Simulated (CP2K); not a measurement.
# Methyl vinyl ether: bond lengths and angles

Methyl vinyl ether (C₃H₆O), its geometry optimised with PBE in CP2K. Hydrogen atoms carry no label.

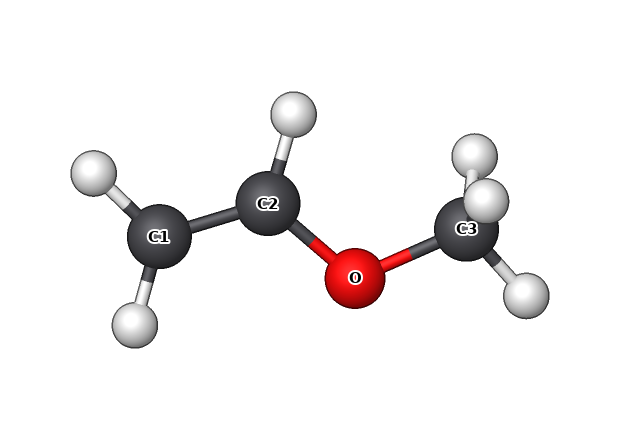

The atoms other than hydrogen don't lie in one plane. Among the bonds without hydrogen the shortest is a C–C bond with 1.338 Å, the longest an O–C bond with 1.436 Å.

| bond | length (Å) |
| --- | --- |
| C1–C2 | 1.338 |
| C2–O | 1.372 |
| O–C3 | 1.436 |

```
  angle  degrees
C1–C2–O    122.4
C2–O–C3    114.4
```

Measured cost: 6 min on 2 threads of Arm Neoverse V2, shared host (CP2K, relaxation, PBE, C3H6O, 10 atoms, basis TZV2P-MOLOPT).
